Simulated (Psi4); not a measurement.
**GaH2OF (SMILES [OH][GaH][F]) at B2PLYP/cc-pVDZ (density fitting for correlation)**

What is the vertical ionisation energy of GaH2OF at B2PLYP/cc-pVDZ (density fitting for correlation)? The job is set up through a Python script.

The results are computed with Psi4 1.11.

4 further runs of the same task are left out: 3 that didn't finish, 1 set aside as unsound or not needed.

**1. The system as given**

The species is GaH2OF (5 atoms), meant as a singlet with charge 0. SMILES: `[OH][GaH][F]`. The shape is that of a PBE0-D4/def2-TZVP optimisation. This is one conformer, not always the lowest.

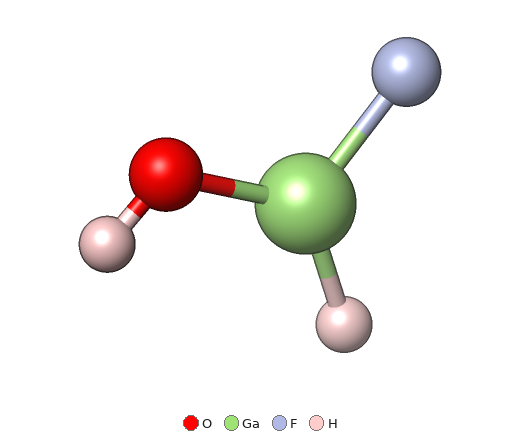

Viewed from a chosen angle; oxygen red, gallium green, fluorine light blue, hydrogen pink.

**2. A single-point energy at B2PLYP/cc-pVDZ (density fitting for correlation)**

Input file run.py:

```python
import psi4

psi4.set_memory(2200000000)
psi4.set_num_threads(1)
psi4.core.set_output_file('output.dat', False)

mol = psi4.geometry("""
0 1
O     -1.130400    -0.588700    -0.283800
Ga     0.383700     0.280500     0.015600
F      0.438300     1.777800    -0.881200
H     -1.210600    -1.420700     0.187200
H      1.569000    -0.122600     0.920900
units angstrom
symmetry c1
""")

psi4.set_options({
    'basis': 'cc-pVDZ',
    'puream': True,
    'e_convergence': 1e-09,
    'd_convergence': 1e-08,
    'scf_type': 'pk',
    'dft_radial_points': 99,
    'dft_spherical_points': 590,
    'num_frozen_docc': 11,
})

e_tot = psi4.energy("b2plyp")
print(f'total energy {e_tot:.8f} hartree = {e_tot * 27.211386:.5f} eV')
for k, v in sorted(psi4.core.scalar_variables().items()):
    print(f'{k:45s} {v:18.10f}')
```

Run with:

```bash
python run.py
```

output.dat:

```text
[...]
  Running in c1 symmetry.
[...]
  Nuclear repulsion =  198.339104248547613
[...]
  Multiplicity = 1
[...]
  Nalpha       = 25
  Nbeta        = 25
[...]
    Number of basis functions: 65
[...]
   @RKS iter   1: -2099.93721629450602   -3.92900e+00   1.52152e-02 DIIS/ADIIS
[...]
   @RKS iter  11: -2100.45867061652416   -2.27374e-12   3.10639e-09 DIIS
[...]
    Orbital Energies [Eh]
    ---------------------
    Doubly Occupied:
       1A   -375.251018     2A    -46.922213     3A    -41.500501
       4A    -41.496515     5A    -41.496149     6A    -25.311730
       7A    -19.736721     8A     -5.925097     9A     -4.133465
      10A     -4.126093    11A     -4.124792    12A     -1.287276
      13A     -1.135483    14A     -1.035949    15A     -1.034635
      16A     -1.033329    17A     -1.028115    18A     -1.015333
      19A     -0.584302    20A     -0.516965    21A     -0.464106
      22A     -0.464022    23A     -0.452925    24A     -0.394372
      25A     -0.390921
[...]
  @RKS Final Energy: -2100.45867061652416
   => Energetics <=
    Nuclear Repulsion Energy =            198.3391042485476135
    One-Electron Energy =               -3323.8388863824411601
    Two-Electron Energy =                1070.2703236820536858
    DFT Exchange-Correlation Energy =     -45.2292121646840286
    Empirical Dispersion Energy =           0.0000000000000000
    VV10 Nonlocal Energy =                  0.0000000000000000
    Total Energy =                      -2100.4586706165237047
[...]
 Multipole Moments:
 ------------------------------------------------------------------------------------
     Multipole            Electronic (a.u.)      Nuclear  (a.u.)        Total (a.u.)
 ------------------------------------------------------------------------------------
 L = 1.  Multiply by 2.5417464519 to convert [e a0] to [Debye]
 Dipole X            :          2.0735845           -1.6910212            0.3825633
 Dipole Y            :          1.6800729           -2.7318160           -1.0517431
 Dipole Z            :          0.1066386            0.7562426            0.8628812
 Magnitude           :                                                    1.4131815
[...]
```

The script printed:

```text
total energy -2100.61297850 hartree = -57160.59059 eV
B2PLYP DOUBLE-HYBRID CORRECTION ENERGY             -0.1543078800
B2PLYP TOTAL ENERGY                             -2100.6129784965
CURRENT ENERGY                                  -2100.6129784965
CURRENT REFERENCE ENERGY                        -2100.4586706165
DD SOLVATION ENERGY                                 0.0000000000
DFT FUNCTIONAL TOTAL ENERGY                     -2100.4586706165
DFT TOTAL ENERGY                                -2100.6129784965
DFT VV10 ENERGY                                     0.0000000000
DFT XC ENERGY                                     -45.2292121647
DOUBLE-HYBRID CORRECTION ENERGY                    -0.1543078800
GRID ELECTRONS ALPHA                               24.9999997377
GRID ELECTRONS BETA                                24.9999997377
GRID ELECTRONS TOTAL                               49.9999994755
NUCLEAR REPULSION ENERGY                          198.3391042485
ONE-ELECTRON ENERGY                             -3323.8388863824
PCM POLARIZATION ENERGY                             0.0000000000
PE ENERGY                                           0.0000000000
SCF ITERATION ENERGY                            -2100.4586706165
SCF ITERATIONS                                     11.0000000000
SCF TOTAL ENERGY                                -2100.4586706165
TWO-ELECTRON ENERGY                              1070.2703236821
XC GRID RADIAL POINTS                              99.0000000000
XC GRID SPHERICAL POINTS                          590.0000000000
XC GRID TOTAL POINTS                           280573.0000000000
```

It took 23 s on 1 thread of AMD EPYC 7R43 (Zen 3), shared host; peak memory 0.89 GiB.

**3. The doublet cation**

Input file job.py:

```python
import psi4

psi4.set_memory('2200 MB')
psi4.set_num_threads(1)
psi4.set_output_file('output.dat', False)

geom = psi4.geometry("""
1 2
O     -1.130400    -0.588700    -0.283800
Ga     0.383700     0.280500     0.015600
F      0.438300     1.777800    -0.881200
H     -1.210600    -1.420700     0.187200
H      1.569000    -0.122600     0.920900
symmetry c1
""")

psi4.set_options({
    'basis': 'cc-pVDZ',
    'reference': 'uks',
    'puream': True,
    'e_convergence': 1e-09,
    'd_convergence': 1e-08,
    'scf_type': 'pk',
    'dft_radial_points': 99,
    'dft_spherical_points': 590,
    'num_frozen_docc': 11,
    'maxiter': 100,
})

e, wfn = psi4.energy("b2plyp", return_wfn=True)
print('E =', round(e, 9))
for k, v in sorted(psi4.core.scalar_variables().items()):
    print(f'{k:45s} {v:18.10f}')
```

Run with:

```bash
python job.py
```

output.dat:

```text
[...]
  Running in c1 symmetry.
[...]
  Nuclear repulsion =  198.339104248547613
[...]
  Multiplicity = 2
[...]
  Nalpha       = 25
  Nbeta        = 24
[...]
    Number of basis functions: 65
[...]
   @UKS iter   1: -2099.52194466489436   -3.51373e+00   1.53927e-02 ADIIS/DIIS
[...]
   @UKS iter  18: -2100.03791719427909   -3.50155e-11   8.57530e-09 DIIS
[...]
   @S^2 Observed:                7.537495481E-01
[...]
    Orbital Energies [Eh]
    ---------------------
    Alpha Occupied:
       1A   -375.521036     2A    -47.192329     3A    -41.770432
       4A    -41.766988     5A    -41.765747     6A    -25.532481
       7A    -20.212516     8A     -6.195583     9A     -4.402759
      10A     -4.398780    11A     -4.392782    12A     -1.598689
      13A     -1.503816    14A     -1.308139    15A     -1.307410
      16A     -1.300722    17A     -1.300667    18A     -1.291649
      19A     -0.988338    20A     -0.915546    21A     -0.869075
      22A     -0.735266    23A     -0.677202    24A     -0.673810
      25A     -0.640670
    Alpha Virtual:
[...]
  @UKS Final Energy: -2100.03791719427909
   => Energetics <=
    Nuclear Repulsion Energy =            198.3391042485476135
    One-Electron Energy =               -3309.4495487150034023
    Two-Electron Energy =                1056.1289660028010076
    DFT Exchange-Correlation Energy =     -45.0564387306243503
    Empirical Dispersion Energy =           0.0000000000000000
    VV10 Nonlocal Energy =                  0.0000000000000000
    Total Energy =                      -2100.0379171942790890
[...]
 Multipole Moments:
 ------------------------------------------------------------------------------------
     Multipole            Electronic (a.u.)      Nuclear  (a.u.)        Total (a.u.)
 ------------------------------------------------------------------------------------
 L = 1.  Multiply by 2.5417464519 to convert [e a0] to [Debye]
 Dipole X            :          0.6943836           -1.6910212           -0.9966376
 Dipole Y            :          0.2415609           -2.7318160           -2.4902551
 Dipole Z            :          0.2344716            0.7562426            0.9907142
 Magnitude           :                                                    2.8594005
[...]
```

The script printed:

```text
E = -2100.174272431
B2PLYP DOUBLE-HYBRID CORRECTION ENERGY             -0.1363552369
B2PLYP TOTAL ENERGY                             -2100.1742724311
CURRENT ENERGY                                  -2100.1742724311
CURRENT REFERENCE ENERGY                        -2100.0379171943
DD SOLVATION ENERGY                                 0.0000000000
DFT FUNCTIONAL TOTAL ENERGY                     -2100.0379171943
DFT TOTAL ENERGY                                -2100.1742724311
DFT VV10 ENERGY                                     0.0000000000
DFT XC ENERGY                                     -45.0564387306
DOUBLE-HYBRID CORRECTION ENERGY                    -0.1363552369
GRID ELECTRONS ALPHA                               24.9999996282
GRID ELECTRONS BETA                                24.0000000566
GRID ELECTRONS TOTAL                               48.9999996848
NUCLEAR REPULSION ENERGY                          198.3391042485
ONE-ELECTRON ENERGY                             -3309.4495487150
PCM POLARIZATION ENERGY                             0.0000000000
PE ENERGY                                           0.0000000000
SCF ITERATION ENERGY                            -2100.0379171943
SCF ITERATIONS                                     18.0000000000
SCF TOTAL ENERGY                                -2100.0379171943
TWO-ELECTRON ENERGY                              1056.1289660028
XC GRID RADIAL POINTS                              99.0000000000
XC GRID SPHERICAL POINTS                          590.0000000000
XC GRID TOTAL POINTS                           280573.0000000000
```

Run time: 33 s. Hardware: 1 thread of AMD EPYC 7R43 (Zen 3), shared host; peak memory 0.89 GiB.

**4. Summary of results**

Level: B2PLYP/cc-pVDZ (density fitting for correlation), 11 core orbitals frozen.

```
                                                                quantity           value
                                            singlet GaH2OF: total energy  -2100.61298 Eh
                       singlet GaH2OF: HOMO energy (SCF part's orbitals)       -10.64 eV
                       singlet GaH2OF: LUMO energy (SCF part's orbitals)         0.17 eV
                     singlet GaH2OF: HOMO–LUMO gap (SCF part's orbitals)        10.81 eV
                                            doublet cation: total energy  -2100.17427 Eh
doublet cation: HOMO energy (SCF part's orbitals) (highest over α and β)       -17.41 eV
 doublet cation: LUMO energy (SCF part's orbitals) (lowest over α and β)       -12.41 eV
                                                    doublet cation: ⟨S²⟩           0.754
                      vertical ionisation energy (to the doublet cation)       11.938 eV
```

In words: Removing an electron at fixed nuclei costs 11.94 eV (275 kcal/mol). The negative HOMO energy of the first species, 10.64 eV, lies 1.30 eV below that difference.
